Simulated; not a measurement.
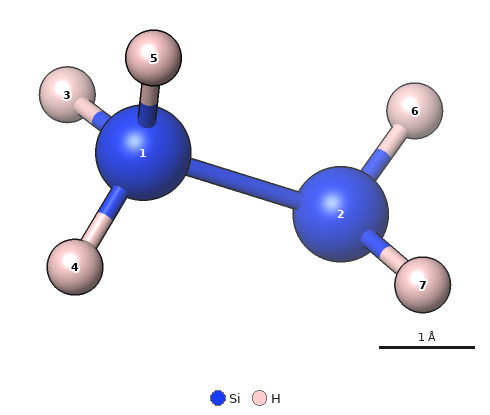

**Figure 1.** The structure as given in the input (ball-and-stick view, seen at a tilt; atoms are numbered from 1 in the order of the input).

**Single-point calculation, with input and output: Si$_{2}$H$_{5}$**

Si$_{2}$H$_{5}$, multiplicity 2, computed with B3LYP/def2-TZVP, UKS.

The geometry was optimised with r2SCAN/def2-SVP.

**The program's output**
```
Functional definition: B3LYP
  name "B3LYP"
  parameter a0 = 0.2
  parameter ax = 0.72
  parameter ac = 0.81
  exchange = (1 - a0 - ax)*slater_x + ax*b88_x + a0*exact_x
  correlation = (1 - ac)*vwn_rpa_c + ac*lyp_c
742 factors; their error is unknown
mean field evaluation 1: about -15836.0927 eV, gradient 9.3e0 eV
mean field evaluation 2: about -15836.6514 eV, gradient 4.6e0 eV
mean field evaluation 4: about -15836.8026 eV, gradient 2.4e-1 eV
mean field evaluation 8: about -15836.8531 eV, gradient 1.0e-1 eV
mean field evaluation 16: about -15836.8531 eV, gradient 6.8e-5 eV
mean field -15836.85310646 eV, -581.9936170578 hartree, gradient 6.8e-5 eV, S^2 0.753140; 0 other end points of the search recorded, 0 dependent functions left out
reference -15836.85336456 eV, -581.9936265427 hartree; 17, 16 occupied and 87, 88 virtual orbitals, 742 factors
Total energy: -15836.85336456 eV, -581.9936265427 hartree
```

This output came from the following input.

**The input**
```yaml
basis:
  gaussian:
    orbitals: def2-TZVP
crystal:
  periodic: [false, false, false]
  atoms:
    - {symbol: Si, position_ang: [-0.360433, 0.517592, -1.012947]}
    - {symbol: Si, position_ang: [0.318700, -0.442926, 0.998810]}
    - {symbol: H, position_ang: [0.846867, 0.943310, -1.783759]}
    - {symbol: H, position_ang: [-1.113339, -0.497555, -1.810174]}
    - {symbol: H, position_ang: [-1.241689, 1.712787, -0.815887]}
    - {symbol: H, position_ang: [1.197577, 0.421767, 1.844549]}
    - {symbol: H, position_ang: [-0.783682, -1.031376, 1.819708]}
magnetization:
  spin_polarized: true
  initial_magnetization: 1
hamiltonian:
  xc: {name: B3LYP}
```

Command:
```bash
dft run run.yaml --threads 1 --pin off --max-ram 3480MiB --events-out events.jsonl --progress --plain --runs-dir runs
```

**Results in brief**

```tsv
quantity	value
outcome	converged
total energy	−581.993627 hartree
basis functions	104
⟨S²⟩	0.753
SCF solution under orbital rotations	stable
hardware	1 thread of Arm Neoverse V1, 24 GiB of memory available, shared host
wall time	3.6 s
peak memory	0.19 GiB
```
